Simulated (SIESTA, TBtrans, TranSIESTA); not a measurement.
# Transport through 5 Os atoms in a W chain, part 4 of 5

Aim: the current through 5 Os atoms in a W chain as the bias grows, with the potential solved under bias. The current runs along the third cell vector; the first and last atoms are layers of the leads.

SIESTA 5.4.2, TranSIESTA 5.4.2 and TBtrans 5.4.2; PBEsol, numerical atomic orbitals (DZP), PseudoDojo norm-conserving files converted to PSML; Green functions with half-infinite leads (the session's first sound run).

So far, transmission at the Fermi level: step 4 (transmission at zero bias) 5.37; step 6 (bias -0.3 V) 5.34. Also open channels of the lead: step 4 6.00.

## 7. Self-consistent junction under bias

This step: PBEsol, numerical atomic orbitals (DZP), PseudoDojo norm-conserving files converted to PSML; open system by non-equilibrium Green functions (TranSIESTA 5.4.2).

The bias moves on to -0.6 V from the last converged density.

File DEV.fdf:

```
SystemLabel DEV
NumberOfAtoms 17
NumberOfSpecies 2
%block ChemicalSpeciesLabel
  1 74 W
  2 76 Os
%endblock ChemicalSpeciesLabel
LatticeConstant 1.0 Ang
%block LatticeVectors
  9.000000 0.000000 0.000000
  0.000000 9.000000 0.000000
  0.000000 0.000000 38.371200
%endblock LatticeVectors
AtomicCoordinatesFormat Ang
%block AtomicCoordinatesAndAtomicSpecies
  4.500000 4.500000 1.125000 1
  4.500000 4.500000 3.375000 1
  4.500000 4.500000 5.625000 1
  4.500000 4.500000 7.875000 1
  4.500000 4.500000 10.125000 1
  4.500000 4.500000 12.375000 1
  4.500000 4.500000 14.625600 2
  4.500000 4.500000 16.905600 2
  4.500000 4.500000 19.185600 2
  4.500000 4.500000 21.465600 2
  4.500000 4.500000 23.745600 2
  4.500000 4.500000 25.996200 1
  4.500000 4.500000 28.246200 1
  4.500000 4.500000 30.496200 1
  4.500000 4.500000 32.746200 1
  4.500000 4.500000 34.996200 1
  4.500000 4.500000 37.246200 1
%endblock AtomicCoordinatesAndAtomicSpecies
XC.Functional GGA
XC.Authors PBEsol
PAO.BasisSize DZP
PAO.EnergyShift 0.01 Ry
PAO.SplitNorm 0.15
Mesh.Cutoff 300 Ry
ElectronicTemperature 300 K
Spin non-polarized
MaxSCFIterations 120
SCF.MustConverge true
SCF.DM.Tolerance 0.002
SCF.H.Tolerance 0.03 eV
TS.SCF.DM.Tolerance 0.0001
TS.SCF.H.Tolerance 3.675e-04 Ry
SCF.Mixer.Method Pulay
SCF.Mixer.Weight 0.1
SCF.Mixer.History 4
WriteMullikenPop 1
%block kgrid.MonkhorstPack
  1 0 0 0.0
  0 1 0 0.0
  0 0 4 0.0
%endblock kgrid.MonkhorstPack
%block TS.Elecs
  Left
  Right
%endblock TS.Elecs
%block TS.Elec.Left
  HS ELEC.TSHS
  DM-init bulk
  chemical-potential Left
  semi-inf-direction -A3
  electrode-position 1
  bulk true
  Eta 0.0001 eV
  Out-of-core true
  tbt.Out-of-core false
%endblock TS.Elec.Left
%block TS.Elec.Right
  HS ELEC.TSHS
  DM-init bulk
  chemical-potential Right
  semi-inf-direction +A3
  electrode-position end -1
  bulk true
  Eta 0.0001 eV
  Out-of-core true
  tbt.Out-of-core false
%endblock TS.Elec.Right
%block TS.ChemPots
  Left
  Right
%endblock TS.ChemPots
%block TS.ChemPot.Left
  mu V/2
  contour.eq
    begin
      C-Left
      T-Left
    end
%endblock TS.ChemPot.Left
%block TS.Contour.C-Left
  part circle
  from -110.0 eV + V/2 to -10 kT + V/2
  points 40
  method g-legendre
%endblock TS.Contour.C-Left
%block TS.Contour.T-Left
  part tail
  from prev to inf
  points 10
  method g-fermi
%endblock TS.Contour.T-Left
%block TS.ChemPot.Right
  mu -V/2
  contour.eq
    begin
      C-Right
      T-Right
    end
%endblock TS.ChemPot.Right
%block TS.Contour.C-Right
  part circle
  from -110.0 eV - V/2 to -10 kT - V/2
  points 40
  method g-legendre
%endblock TS.Contour.C-Right
%block TS.Contour.T-Right
  part tail
  from prev to inf
  points 10
  method g-fermi
%endblock TS.Contour.T-Right
TS.Elecs.Neglect.Principal true
TS.Contours.Eq.Pole 2.5 eV
%block TS.Contours.nEq
  neq
%endblock TS.Contours.nEq
%block TS.Contour.nEq.neq
  part line
  from -|V|/2 - 5 kT to |V|/2 + 5 kT
  delta 0.02 eV
  method mid-rule
%endblock TS.Contour.nEq.neq
SaveElectrostaticPotential true
DM.UseSaveDM true
SolutionMethod transiesta
TS.Voltage -0.6 eV
TS.SCF.dQ.Converge false
TS.Contours.nEq.Eta 0.005 eV
```

Command:

```
$ OMP_NUM_THREADS=1 mpirun -n 4 siesta DEV.fdf > main.scf-0.6.out
```

The program printed:

```text
[set-up: chosen lines alone; mixer, timer, moment and ruler lines and repeats of a warning are left out throughout]
                           *  WELCOME TO SIESTA  *
reinit: Reading from file DEV.fdf
reinit: System Label: DEV
Semicore shell(s) with  8 electrons included in the valence for W
Semicore shell(s) with  8 electrons included in the valence for Os
# WARNING: This information might be incomplete!
siesta: System type = chain
initatomlists: Number of atoms, orbitals, and projectors:     17   323   544
redata: Spin configuration                          = none
redata: Mesh Cutoff                                 =   300.0000 Ry
redata: Max. number of SCF Iter                     =      120
Total number of electrons:   248.000000
siesta: k-grid: Number of k-points = 3
ts: Voltage                                         =   -0.6000 Volts
ts: Electronic temperature                          =  300.000000 K
ts: Solution method                                 =    BTD
ts:           >> Electrodes <<
ts: >> Left
ts:   Semi-infinite direction for electrode         = negative wrt. E3
ts:   Chemical shift                                =   -0.300000 eV
ts:   Electronic temperature                        =  300.000000 K
ts:   Bulk H, S in electrode region                 =    T
ts: >> Right
ts:   Semi-infinite direction for electrode         = positive wrt. E3
ts:   Chemical shift                                =    0.300000 eV
ts:   Electronic temperature                        =  300.000000 K
ts:   Bulk H, S in electrode region                 =    T
ts:            >> Residual contour <<
ts:    Number of poles                              =   16
ts:    Number of poles                              =   16
ts:          >> Equilibrium contour <<
ts:         >> non-Equilibrium contour <<
 Left principal cell is perfect!
 Right principal cell is perfect!
Attempting to read DM, EDM from TSDE file... Succeeded...
                     *  WELCOME TO TRANSIESTA  *
InitMesh: MESH = 96 x 96 x 400 = 3686400
InitMesh: Mesh cutoff (required, used) =   300.000   300.339 Ry
[...]
transiesta: Charge distribution, target =    248.00000
Total charge                  [Q]  :    248.02313
Device                        [D]  :    134.60258
Left                          [E1] :    54.55417
Left                 / device [C1] :     1.44351
Right                         [E2] :    54.55417
Right                / device [C2] :     1.42287
Other                         [O]  :      1.44583
Excess charge                [dQ]  :  2.31317E-02
ts-q:         D        E1        C1        E2        C2         dQ
ts-q:   134.946    54.554     1.391    54.554     1.412  0.303E+00
[...]
iscf     Eharris(eV)        E_KS(eV)     FreeEng(eV)     dDmax    Ef(eV) dHmax(eV)
ts-scf:    1   -45607.064144   -45610.869284   -45610.869284  0.180972 -3.742714  7.115673
ts-q:   128.782    54.554     1.084    54.554     1.424 -0.616E+01
ts-scf:    2   -45103.821294   -45478.677630   -45478.677630  0.730644 -3.742714 67.383424
[... further lines left out ...]
ts-scf:  118   -45607.540294   -45609.285608   -45609.285608  0.105676 -3.742714  7.741380
ts-q:   134.534    54.554     1.424    54.554     1.388 -0.998E-01
ts-scf:  119   -45608.551720   -45609.753987   -45609.753987  0.093932 -3.742714  1.418377
ts-q:   134.660    54.554     1.460    54.554     1.392  0.653E-01
ts-scf:  120   -45614.162758   -45612.154852   -45612.154852  0.059858 -3.742714  2.881631
SCF_NOT_CONV: SCF did not converge in maximum number of steps (required).
[...]
Stopping Program from Node:    3
```

The job ended after 2.4 min (4 MPI ranks of Arm Neoverse V1, shared host; peak memory 1.2 GiB).

No converged result was reached; the numbers in the log don't describe the system.

Under bias the cycle did not settle; smaller steps in voltage or gentler mixing are the usual cure. The sweep ends here.

## 8. The electrode run with other settings

This step: PBEsol, numerical atomic orbitals (DZP), SPMS norm-conserving files converted to PSML; periodic bulk run (SIESTA 5.4.2).

System of this step: principal layer of the lead. The cell holds 4 atoms: 4 W. Its edges and angles: a = 9.000 Å, b = 9.000 Å, c = 9.000 Å, α = 90.0°, β = 90.0°, γ = 90.0°. Vacuum lies along a and b. The structure's axis is c.

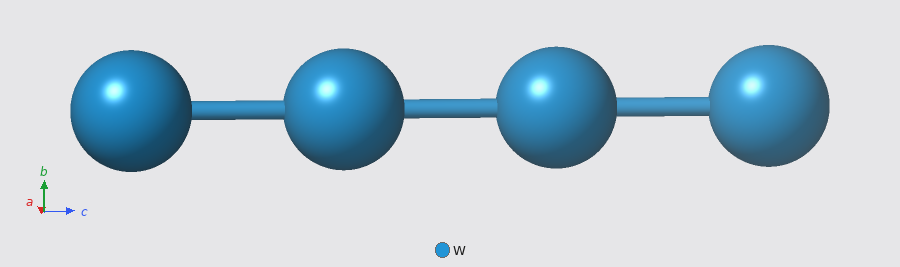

The cell of this step (tungsten blue).

File ELEC.fdf:

```
SystemLabel ELEC
NumberOfAtoms 4
NumberOfSpecies 2
%block ChemicalSpeciesLabel
  1 74 W
  2 76 Os
%endblock ChemicalSpeciesLabel
LatticeConstant 1.0 Ang
%block LatticeVectors
  9.000000 0.000000 0.000000
  0.000000 9.000000 0.000000
  0.000000 0.000000 9.000000
%endblock LatticeVectors
AtomicCoordinatesFormat Ang
%block AtomicCoordinatesAndAtomicSpecies
  4.500000 4.500000 1.125000 1
  4.500000 4.500000 3.375000 1
  4.500000 4.500000 5.625000 1
  4.500000 4.500000 7.875000 1
%endblock AtomicCoordinatesAndAtomicSpecies
XC.Functional GGA
XC.Authors PBEsol
PAO.BasisSize DZP
PAO.EnergyShift 0.01 Ry
PAO.SplitNorm 0.15
Mesh.Cutoff 300 Ry
ElectronicTemperature 300 K
Spin non-polarized
MaxSCFIterations 200
SCF.MustConverge true
SCF.DM.Tolerance 0.0001
SCF.H.Tolerance 0.001 eV
SCF.Mixer.Method Pulay
SCF.Mixer.Weight 0.1
SCF.Mixer.History 10
WriteMullikenPop 1
%block kgrid.MonkhorstPack
  1 0 0 0.0
  0 1 0 0.0
  0 0 34 0.0
%endblock kgrid.MonkhorstPack
Diag.ParallelOverK true
TS.HS.Save true
TS.DE.Save true
```

Command:

```
$ OMP_NUM_THREADS=1 mpirun -n 4 siesta ELEC.fdf > main.v0.lead.out
```

The program printed:

```text
[set-up: chosen lines alone; mixer, timer, moment and ruler lines and repeats of a warning are left out throughout]
                           *  WELCOME TO SIESTA  *
reinit: Reading from file ELEC.fdf
reinit: System Label: ELEC
Semicore shell(s) with  8 electrons included in the valence for W
Semicore shell(s) with  8 electrons included in the valence for Os
%block PAO.Basis                 # Define Basis set
# WARNING: This information might be incomplete!
W                     5                    # Species label, number of l-shells
 n=5   0   1                         # n, l, Nzeta
   2.777
   1.000
 n=6   0   2                         # n, l, Nzeta
   5.201      3.737
   1.000      1.000
 n=5   1   1                         # n, l, Nzeta
   3.300
   1.000
 n=6   1   1                         # n, l, Nzeta
   5.201
   1.000
 n=5   2   2                         # n, l, Nzeta
   5.647      3.917
   1.000      1.000
Os                    5                    # Species label, number of l-shells
 n=5   0   1                         # n, l, Nzeta
   2.625
   1.000
 n=6   0   2                         # n, l, Nzeta
   4.781      3.400
   1.000      1.000
 n=5   1   1                         # n, l, Nzeta
   3.101
   1.000
 n=6   1   1                         # n, l, Nzeta
   4.781
   1.000
 n=5   2   2                         # n, l, Nzeta
   5.057      3.459
   1.000      1.000
%endblock PAO.Basis
siesta: System type = chain
initatomlists: Number of atoms, orbitals, and projectors:      4    76   128
redata: Spin configuration                          = none
redata: Mesh Cutoff                                 =   300.0000 Ry
redata: Max. number of SCF Iter                     =      200
Total number of electrons:    56.000000
siesta: k-grid: Number of k-points = 18
Attempting to read DM from file... Failed...
InitMesh: MESH = 96 x 96 x 96 = 884736
InitMesh: Mesh cutoff (required, used) =   300.000   314.456 Ry
[...]
iscf     Eharris(eV)        E_KS(eV)     FreeEng(eV)     dDmax    Ef(eV) dHmax(eV)
   scf:    1    -8226.809312    -8190.340536    -8190.353178  1.984392  2.022132 21.267415
   scf:    2    -8204.946677    -8197.889295    -8197.903761  0.356196  1.188310 16.941876
   scf:    3    -8216.171954    -8209.782011    -8209.799687  1.072079 -2.018788  1.601587
   scf:    4    -8209.434261    -8209.706219    -8209.723425  0.137683 -2.690027  1.934286
   scf:    5    -8209.973555    -8209.942152    -8209.957624  0.172493 -2.075185  0.606712
   scf:    6    -8209.963717    -8209.953633    -8209.969373  0.015178 -2.128825  0.383270
   scf:    7    -8209.959654    -8209.961018    -8209.976013  0.023724 -2.246478  0.131920
   scf:    8    -8209.961732    -8209.961419    -8209.976420  0.004201 -2.231572  0.086714
   scf:    9    -8209.960724    -8209.961445    -8209.977324  0.005802 -2.225544  0.022710
mix: Pulay -- inversion failed, > SVD [rank/size] 6 / 8
   scf:   10    -8209.961752    -8209.961610    -8209.977390  0.000993 -2.226516  0.005097
   scf:   11    -8209.961607    -8209.961609    -8209.977390  0.000014 -2.226564  0.005151
   scf:   12    -8209.961661    -8209.961636    -8209.977392  0.000331 -2.227777  0.001427
   scf:   13    -8209.961507    -8209.961575    -8209.977382  0.000563 -2.226333  0.009680
   scf:   14    -8209.961690    -8209.961635    -8209.977392  0.000533 -2.227625  0.000632
   scf:   15    -8209.961584    -8209.961610    -8209.977390  0.000233 -2.227095  0.003855
   scf:   16    -8209.961649    -8209.961630    -8209.977392  0.000187 -2.227604  0.000194
   scf:   17    -8209.961627    -8209.961628    -8209.977392  0.000015 -2.227560  0.000483
SCF Convergence by DM+H criterion
max |DM_out - DM_in|         :     0.0000150068
max |H_out - H_in|      (eV) :     0.0004830372
SCF cycle converged after 17 iterations
[...]
siesta: E_KS(eV) =            -8209.9616
[...]
Max    0.000000    constrained
[...]
siesta: Final energy (eV):
siesta:  Band Struct. =   -1664.525044
siesta:       Kinetic =    2237.777853
siesta:       Hartree =    5957.939117
siesta:         Edftu =       0.000000
siesta:       Eso     =       0.000000
siesta:    Ext. field =       0.000000
siesta:         Exch. =   -1608.407839
siesta:         Corr. =    -121.934698
siesta:     Bulk bias =       0.000000
siesta:   Exch.-corr. =   -1730.342538
siesta:  Ion-electron =  -14576.609074
siesta:       Ion-ion =     -98.726986
siesta:       Ekinion =       0.000000
siesta: D3 dispersion =       0.000000
siesta:         Total =   -8209.961628
siesta:         Fermi =      -2.227560
[...]
WARNING: BASIS_ENTHALPY and BASIS_HARRIS_ENTHALPY files are deprecated. They will be removed in future releases.
[...]
Mulliken Atomic Populations:
Atom #   charge [q] valence [e]  Species
     1     0.000000   14.000000  W
     2     0.000000   14.000000  W
     3    -0.000000   14.000000  W
     4    -0.000000   14.000000  W
--------------------
 Total     0.000000
[...]
Job completed
Job completed
```

Wall time 5.4 s (4 MPI ranks); peak memory 0.75 GiB.

The run finished with changed settings (eta = 0.01 and pseudo = "spms-pbe-1.0"); it serves as a test.

(Part 4 of 5 ends here.)

[Logs are printed without paths, hosts, clocks, repeated set-up lines and the standing remarks that a program may print on its own settings, such as how far it seeks lower states.]

[Hosts, paths, dates, database ids (printed as entryN), source tags and the programs' standing remarks are cut or masked in the printed files.]

[The hand estimate by Mott's formula is printed only where it lies within 25 % of the full integral.]
